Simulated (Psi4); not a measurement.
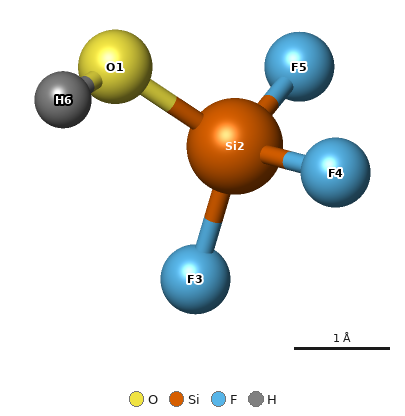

The structure as given in the input (ball-and-stick view, seen at a tilt; atoms are numbered from 1 in the order of the input).

**SiHOF3: energy and gradient calculation**

- system: SiHOF3, SMILES O[Si](F)(F)F
- method: HF/6-311+G**, RHF (Psi4 1.11)

The geometry comes from this level: PBE0-D4/def2-TZVP.

## Input (run.py)
```python
import psi4

psi4.set_memory('1600 MB')
psi4.set_num_threads(1)
psi4.set_output_file('f3hosi.out', False)

geom = psi4.geometry("""
0 1
O     -0.219800     0.531700     1.122400
Si     0.217900    -0.093400    -0.288700
F     -0.639100     0.464300    -1.482900
F      0.075600    -1.658700    -0.320700
F      1.718500     0.281100    -0.527400
H     -1.111000     0.410900     1.451000
symmetry c1
""")

psi4.set_options(dict(basis='6-311+G**', scf_type='df', scf_initial_accelerator='none'))

energy_value, wavefunction = psi4.gradient("hf", return_wfn=True)
print('gradient / Eh bohr^-1')
print(energy_value.np.round(6))
print(f'energy = {wavefunction.energy():.10f} Eh')
```

Launch command:
```bash
python run.py
```

## Log
```
Psi4 1.11 release

gradient() will perform analytic gradient computation.

   => Loading Basis Set <=

    Name: 6-311+G**
    Role: ORBITAL
    Keyword: BASIS

         ---------------------------------------------------------
                                   SCF
                              RHF Reference
                        1 Threads,   1525 MiB Core
         ---------------------------------------------------------

  ==> Geometry <==

    Molecular point group: c1
    Full point group: C1

    Geometry (in Angstrom), charge = 0, multiplicity = 1:

       Center              X                  Y                   Z               Mass
    ------------   -----------------  -----------------  -----------------  -----------------
         O           -0.449307042258     0.640017613185     1.445491055068    15.994914619570
         SI          -0.011607042258     0.014917613185     0.034391055068    27.976926534650
         F           -0.868607042258     0.572617613185    -1.159808944932    18.998403162730
         F           -0.153907042258    -1.550382386815     0.002391055068    18.998403162730
         F            1.488992957742     0.389417613185    -0.204308944932    18.998403162730
         H           -1.340507042258     0.519217613185     1.774091055068     1.007825032230

  Running in c1 symmetry.

  Rotational constants: A =      0.13794  B =      0.13506  C =      0.13376 [cm^-1]
  Rotational constants: A =   4135.41368  B =   4048.88243  C =   4009.89047 [MHz]
  Nuclear repulsion =  271.040296606161803

  Charge       = 0
  Multiplicity = 1
  Electrons    = 50
  Nalpha       = 25
  Nbeta        = 25

  ==> Algorithm <==

  SCF Algorithm Type is DF.
  DIIS enabled.
  MOM disabled.
  Fractional occupation disabled.
  Guess Type is SAD.
  Energy threshold   = 1.00e-08
  Density threshold  = 1.00e-08
  Integral threshold = 1.00e-12

  ==> Primary Basis <==

  Basis Set: 6-311+G**
    Blend: 6-311+G**
    Number of shells: 58
    Number of basis functions: 124
    Number of Cartesian functions: 129
    Spherical Harmonics?: true
    Max angular momentum: 2

   => Loading Basis Set <=

    Name: (6-311+G** AUX)
    Role: JKFIT
    Keyword: DF_BASIS_SCF

  ==> Integral Setup <==

  DFHelper Memory: AOs need 0.071 GiB; user supplied 1.118 GiB.
  SCF_SUBTYPE=INCORE selected. In-core MEM_DF algorithm will be used.
  Using in-core AOs.

  ==> MemDFJK: Density-Fitted J/K Matrices <==

    J tasked:                   Yes
    K tasked:                   Yes
    wK tasked:                   No
    Memory [MiB]:              1144
    Algorithm:                 Core
    Schwarz Cutoff:           1E-12
    Mask sparsity (%):       3.2518
    Fitting Condition:        1E-10

   => Auxiliary Basis Set <=

  Basis Set: (6-311+G** AUX)
    Blend: HEAVY-AUG-CC-PVTZ-JKFIT
    Number of shells: 172
    Number of basis functions: 592
    Number of Cartesian functions: 739
    Spherical Harmonics?: true
    Max angular momentum: 4

  Minimum eigenvalue in the overlap matrix is 6.0414929260E-04.
  Reciprocal condition number of the overlap matrix is 8.1528687034E-05.
    Using symmetric orthogonalization.

  ==> Pre-Iterations <==

  SCF Guess: Superposition of Atomic Densities via on-the-fly atomic UHF (no occupation information).

   -------------------------
    Irrep   Nso     Nmo
   -------------------------
     A        124     124
   -------------------------
    Total     124     124
   -------------------------

  ==> Iterations <==

                           Total Energy        Delta E     RMS |[F,P]|

   @DF-RHF iter SAD:  -661.95914475901145   -6.61959e+02   0.00000e+00
   @DF-RHF iter   1:  -662.92716406169802   -9.68019e-01   5.32273e-03 DIIS
   @DF-RHF iter   2:  -663.02196666486759   -9.48026e-02   3.26389e-03 DIIS
   @DF-RHF iter   3:  -663.06703494711257   -4.50683e-02   2.14835e-04 DIIS
   @DF-RHF iter   4:  -663.06747181060382   -4.36863e-04   5.92350e-05 DIIS
   @DF-RHF iter   5:  -663.06750336133746   -3.15507e-05   2.11032e-05 DIIS
   @DF-RHF iter   6:  -663.06750693938545   -3.57805e-06   7.05869e-06 DIIS
   @DF-RHF iter   7:  -663.06750748608806   -5.46703e-07   1.14904e-06 DIIS
   @DF-RHF iter   8:  -663.06750750566960   -1.95815e-08   2.28235e-07 DIIS
   @DF-RHF iter   9:  -663.06750750652452   -8.54925e-10   6.29376e-08 DIIS
   @DF-RHF iter  10:  -663.06750750659864   -7.41238e-11   1.47766e-08 DIIS
   @DF-RHF iter  11:  -663.06750750660262   -3.97904e-12   6.56928e-09 DIIS
  Energy and wave function converged.

  ==> Post-Iterations <==

    Orbital Energies [Eh]
    ---------------------

    Doubly Occupied:

       1A    -68.932186     2A    -26.329220     3A    -26.329200
       4A    -26.326824     5A    -20.612697     6A     -6.267364
       7A     -4.377430     8A     -4.377028     9A     -4.376347
      10A     -1.656689    11A     -1.626585    12A     -1.626384
      13A     -1.405423    14A     -0.851577    15A     -0.785064
      16A     -0.765152    17A     -0.761015    18A     -0.716853
      19A     -0.710562    20A     -0.705284    21A     -0.685314
      22A     -0.680774    23A     -0.665045    24A     -0.604742
      25A     -0.574332

    Virtual:

      26A      0.046582    27A      0.072908    28A      0.076648
      29A      0.079509    30A      0.198292    31A      0.217525
      32A      0.238078    33A      0.241454    34A      0.248221
      35A      0.268372    36A      0.269459    37A      0.293282
      38A      0.316942    39A      0.332608    40A      0.342436
      41A      0.373684    42A      0.406188    43A      0.406200
      44A      0.418043    45A      0.428445    46A      0.435617
      47A      0.453425    48A      0.478325    49A      0.486205
      50A      0.487155    51A      0.531095    52A      0.542661
      53A      0.576110    54A      0.656170    55A      0.790278
      56A      0.834884    57A      0.873313    58A      1.133730
      59A      1.223029    60A      1.224238    61A      1.268997
      62A      1.306859    63A      1.326558    64A      1.424273
      65A      1.430207    66A      1.446223    67A      1.557339
      68A      1.565798    69A      1.581181    70A      1.583447
      71A      1.585478    72A      1.631325    73A      1.651922
      74A      1.656507    75A      1.698741    76A      1.714544
      77A      1.774498    78A      1.941644    79A      2.255612
      80A      2.261606    81A      2.307983    82A      2.356338
      83A      2.780785    84A      3.239486    85A      3.376919
      86A      3.448357    87A      3.709338    88A      4.143213
      89A      4.163206    90A      4.172656    91A      4.174805
      92A      4.181509    93A      4.189927    94A      4.190812
      95A      4.207522    96A      4.221722    97A      4.230112
      98A      4.318234    99A      4.352731   100A      4.364066
     101A      4.470868   102A      4.712435   103A      4.725582
     104A      5.485103   105A      5.553329   106A      6.014013
     107A      6.346596   108A      6.870214   109A      6.880388
     110A      6.933916   111A      6.936029   112A      6.939967
     113A      6.981690   114A      7.022036   115A      7.025097
     116A      7.029080   117A     12.282638   118A     12.299190
     119A     12.315443   120A     51.548032   121A     68.743734
     122A     68.752885   123A     68.755351   124A    144.094318

    Final Occupation by Irrep:
              A
    DOCC [    25 ]
    NA   [    25 ]
    NB   [    25 ]

  @DF-RHF Final Energy:  -663.06750750660262

   => Energetics <=

    Nuclear Repulsion Energy =            271.0402966061618031
    One-Electron Energy =               -1462.7174285839305412
    Two-Electron Energy =                 528.6096244711661711
    Total Energy =                       -663.0675075066026238

Computation Completed

Properties will be evaluated at   0.000000,   0.000000,   0.000000 [a0]

Properties computed using the SCF density matrix

 Multipole Moments:

 ------------------------------------------------------------------------------------
     Multipole            Electronic (a.u.)      Nuclear  (a.u.)        Total (a.u.)
 ------------------------------------------------------------------------------------

 L = 1.  Multiply by 2.5417464519 to convert [e a0] to [Debye]
 Dipole X            :          0.9030361           -1.6991512           -0.7961151
 Dipole Y            :         -1.0212054            1.0451710            0.0239656
 Dipole Z            :         -2.4210072            2.9554424            0.5344352
 Magnitude           :                                                    0.9591635

 ------------------------------------------------------------------------------------

	total time  =          2 seconds =       0.03 minutes

         ------------------------------------------------------------
                                   SCF GRAD
         ------------------------------------------------------------

  ==> Geometry <==

    Molecular point group: c1
    Full point group: C1

    Geometry (in Angstrom), charge = 0, multiplicity = 1:

       Center              X                  Y                   Z               Mass
    ------------   -----------------  -----------------  -----------------  -----------------
         O           -0.449307042258     0.640017613185     1.445491055068    15.994914619570
         SI          -0.011607042258     0.014917613185     0.034391055068    27.976926534650
         F           -0.868607042258     0.572617613185    -1.159808944932    18.998403162730
         F           -0.153907042258    -1.550382386815     0.002391055068    18.998403162730
         F            1.488992957742     0.389417613185    -0.204308944932    18.998403162730
         H           -1.340507042258     0.519217613185     1.774091055068     1.007825032230

  Nuclear repulsion =  271.040296606161803

  ==> Basis Set <==

  Basis Set: 6-311+G**
    Blend: 6-311+G**
    Number of shells: 58
    Number of basis functions: 124
    Number of Cartesian functions: 129
    Spherical Harmonics?: true
    Max angular momentum: 2

  ==> DFJKGrad: Density-Fitted SCF Gradients <==

    Gradient:                    1
    J tasked:                  Yes
    K tasked:                  Yes
    wK tasked:                  No
    Integrals threads:           1
    Memory [MiB]:             1144
    Schwarz Cutoff:          1E-12
    Fitting Condition:       1E-10

   => Auxiliary Basis Set <=

  Basis Set: (6-311+G** AUX)
    Blend: HEAVY-AUG-CC-PVTZ-JKFIT
    Number of shells: 172
    Number of basis functions: 592
    Number of Cartesian functions: 739
    Spherical Harmonics?: true
    Max angular momentum: 4

  -Total Gradient:
     Atom            X                  Y                   Z
    ------   -----------------  -----------------  -----------------
       1        0.019102138574     0.007832193019     0.002530153304
       2       -0.003510174812    -0.002972518268    -0.003205303009
       3       -0.002384306299     0.002071769577    -0.003921801398
       4        0.000013925491    -0.004995503949    -0.000030477796
       5        0.004226874144     0.001870673303     0.000823265124
       6       -0.017448457096    -0.003806613677     0.003804163774

	total time  =          1 seconds =       0.02 minutes
```

## Standard output
```
gradient / Eh bohr^-1
[[ 1.9102e-02  7.8320e-03  2.5300e-03]
 [-3.5100e-03 -2.9730e-03 -3.2050e-03]
 [-2.3840e-03  2.0720e-03 -3.9220e-03]
 [ 1.4000e-05 -4.9960e-03 -3.0000e-05]
 [ 4.2270e-03  1.8710e-03  8.2300e-04]
 [-1.7448e-02 -3.8070e-03  3.8040e-03]]
energy = -663.0675075066 Eh
```

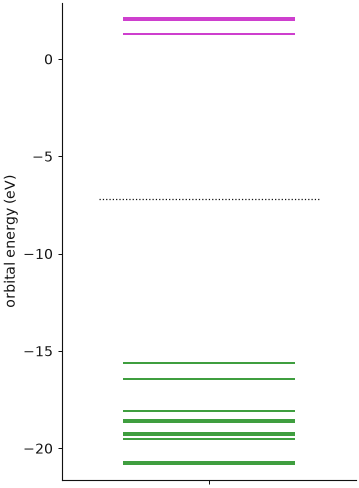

Orbital energies near the frontier; the dotted line parts filled from empty levels, and levels within 0.02 eV of each other stand side by side. Highest filled −15.63 eV, lowest empty 1.27 eV, 16.90 eV apart.

## Key numbers

- outcome: converged
- total energy: −663.067508 hartree
- basis functions: 124
- largest force: 1.070 eV/Å
- HOMO: −15.63 eV
- LUMO: 1.27 eV
- dipole moment: 2.44 D
- hardware: 1 thread of Intel Xeon @ 2.50GHz (Skylake/Cascade Lake), 16 GiB of memory available, shared host
- wall time: 4.2 s
- peak memory: 0.26 GiB
